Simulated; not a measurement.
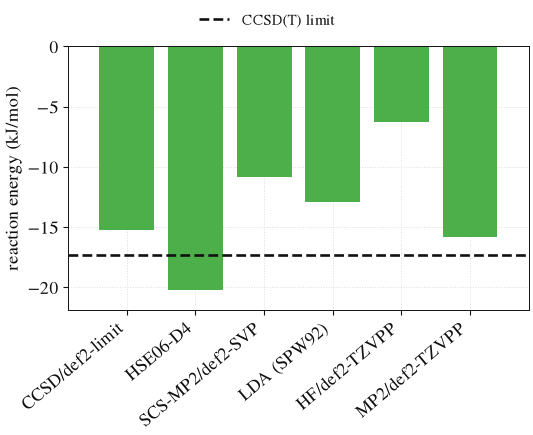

Electronic reaction energy of C₂H₇NOSi (CN(C)[Si]O) [singlet] + HCl (Cl) → C₂H₆ClNSi (CN(C)[Si]Cl) [singlet] + H₂O (O) (SMILES in brackets) at several levels (functionals in def2-TZVPP unless a basis is named), isolated molecules at PBE0-D4 triple-zeta geometries, minima by their frequencies, no zero-point or thermal terms. The line is frozen-core CCSD(T) at the basis limit (MP2 extrapolated from triple and quadruple zeta, plus CCSD(T) less MP2 in a smaller set). The distance of SCS-MP2/def2-SVP and MP2/def2-TZVPP to the limit includes basis error. The limit lies 6.2 kJ/mol from CCSD(T)/def2-TZVPP, so the line itself is uncertain by a part of that.

> What do zero-point energy and temperature add?

Zero-point change 7.5 kJ/mol; at 298.15 K and 1 bar the CCSD(T) limit plus thermal terms gives an enthalpy of reaction of −9.5 and a free energy of −9.5 kJ/mol (harmonic PBE0-D4 modes, ideal gas).

> Give the values.

| level | kJ/mol | less CCSD(T) limit |
| --- | --- | --- |
| CCSD/def2-limit | −15.3 | 2.1 |
| HSE06-D4 | −20.3 | −2.9 |
| SCS-MP2/def2-SVP | −10.8 | 6.5 |
| LDA (SPW92) | −12.9 | 4.5 |
| HF/def2-TZVPP | −6.3 | 11.0 |
| MP2/def2-TZVPP | −15.9 | 1.5 |
| CCSD(T) limit | −17.3 | 0.0 |

Caveats: one conformer of each flexible molecule.
